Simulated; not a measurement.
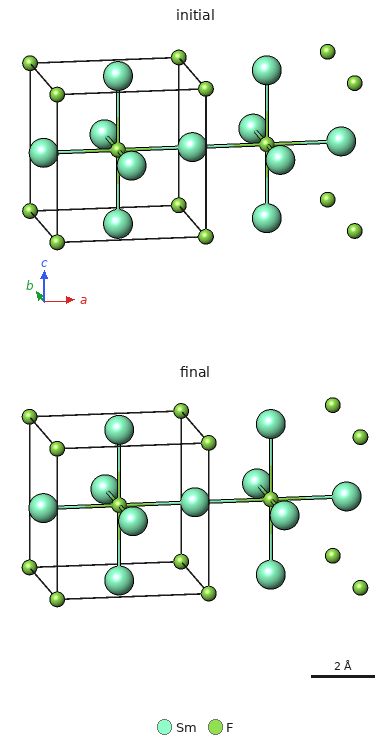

The structure of crystalline Sm3F2 (a generated structure, set up in Pm-3m) (coarse preliminary run) before (top) and after (bottom) a relaxation, at one scale.

Style: ball-and-stick. Shown: the cell of the calculation, repeated 2 × 1 × 1 with one cell outlined, slightly off an axis.

Level of theory: DFT PBE, scalar-relativistic, plane waves, PAW; 4f electrons in the core of a trivalent norm-conserving potential. (plane-wave cutoff 690 eV; k-point mesh 4 × 4 × 4; occupations gaussian; smearing width 0.1 eV; no spin polarisation; cell and atoms relaxed; force threshold 0.04 eV/Å; at most 70 steps)

### Describe what moved and what it gained.

The atoms keep their places relative to the cell (all moves are under 0.005 Å). The volume changes by +5.9 %, with a = b = c 4.830 → 4.922 Å (+1.9 %). Among the contacts that change: Sm–Sm 3.415 → 3.480 Å, F–Sm 2.415 → 2.461 Å. The space group stays Pm-3m (No. 221). The energy falls by 49.3 meV per cell of the calculation in 2 accepted moves (3 points after the start). All forces vanish by symmetry, so only the cell relaxes. The pressure goes from 2.59 to −0.07 GPa. At 1 point the geometry stayed and the basis and grid were re-selected for the new cell (energy shift of 0.4 meV per cell of the calculation at most each time).

Cost: the PBE cell relaxation behind this (5 atoms in its input) took 47 s of wall time on one thread of Intel Xeon at 2.5 GHz (Skylake/Cascade Lake), with a peak memory of 0.43 GiB. Command: `dft run input.yaml --threads 1 --pin off --max-ram 2560MiB --backend cpu --events-out ev --progress --plain --runs-dir out`. The host was shared, and the program was a development build.
